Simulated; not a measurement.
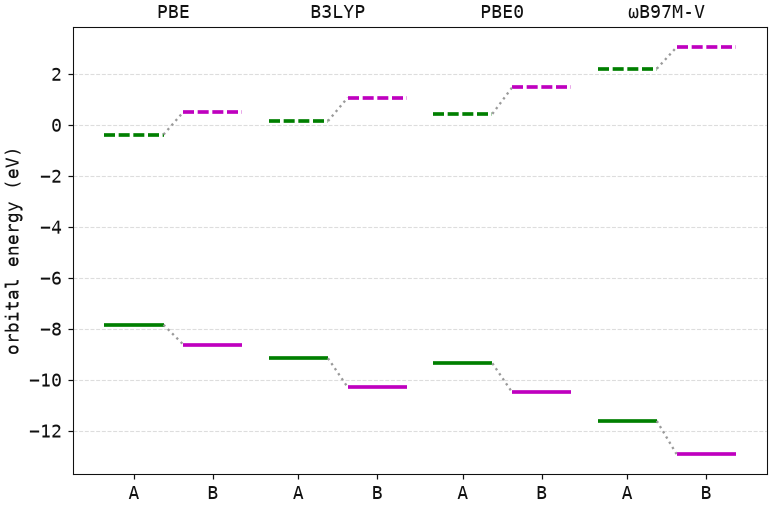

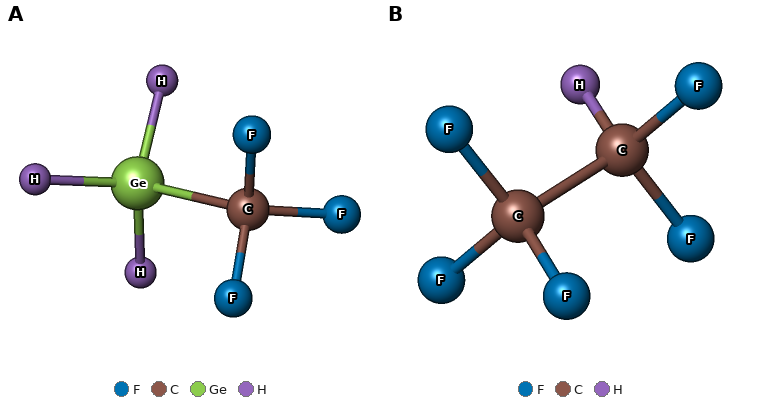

One change: A, CH₃F₃Ge (SMILES F[C](F)(F)[GeH3]), becomes B, C₂HF₅ (SMILES FC(F)C(F)(F)F). GeH₃ on C is replaced by CHF₂ (bound through C). HOMO (solid) and LUMO (dashed) computed in def2-TZVPP at PBE0-D4/def2-TZVP geometries, both minima by their frequencies, gas phase. Empty levels above zero depend strongly on the basis.

What does the change do to HOMO and LUMO?

Answer. PBE: the HOMO falls by 0.77 eV, the LUMO rises by 0.88 eV, and the separation goes from 7.47 to 9.13 eV. B3LYP: the HOMO falls by 1.14 eV, the LUMO rises by 0.92 eV, and the separation goes from 9.31 to 11.37 eV. PBE0: the HOMO falls by 1.14 eV, the LUMO rises by 1.04 eV, and the separation goes from 9.79 to 11.96 eV. ωB97M-V: the HOMO falls by 1.30 eV, the LUMO rises by 0.84 eV, and the separation goes from 13.82 to 15.96 eV.

Do the functionals agree on the effect?

Answer. They agree on the direction for both levels; the HOMO shift lies between −1.30 and −0.77 eV and the LUMO shift between 0.84 and 1.04 eV, while the separations themselves differ by up to 6.8 eV between functionals.
